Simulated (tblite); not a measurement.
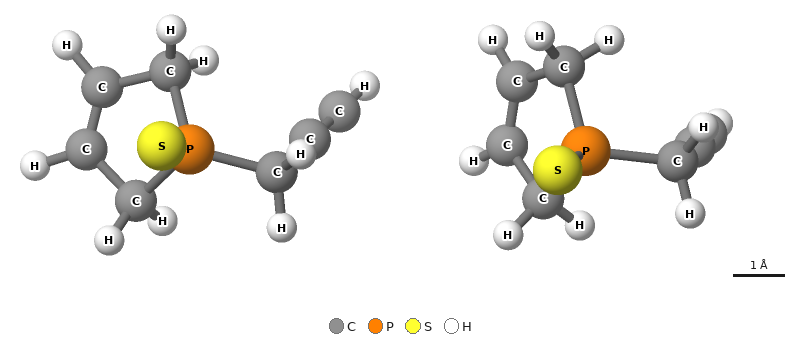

Two geometries of C7H9PS, drawn at one scale. One is the start of a relaxation, the other its converged end. Style: ball-and-stick. Shown at a tilt.

Level of theory: GFN2-xTB geometry optimisation, gas phase in tblite 0.8.0. 

Question: Which one is relaxed?

Answer: The right one is the relaxed one. Over 85 geometry steps the energy falls by 41.9 kcal/mol. The atom that moves furthest after the best rigid fit is an H atom (1.36 Å). By element the largest moves are H 1.36 Å, C 0.92 Å, S 0.69 Å, P 0.31 Å. Near-neighbour distances that change, for instance: P–S 1.721 → 1.937 Å, C–P 1.786 → 1.859 Å, C–H 1.128 → 1.079 Å, C–C 1.276 → 1.322 Å. Bond angles that change, for instance: C–P–C 114.9° → 105.5°, C–P–C 114.2° → 105.5°, S–P–C 110.7° → 117.2°. Among other motions, torsion angles change about C–P by about 30°, C–P by about 25°, C–P by about 25°. The run took 0.76 s on 1 thread of Arm Neoverse V1, with other jobs on the host.
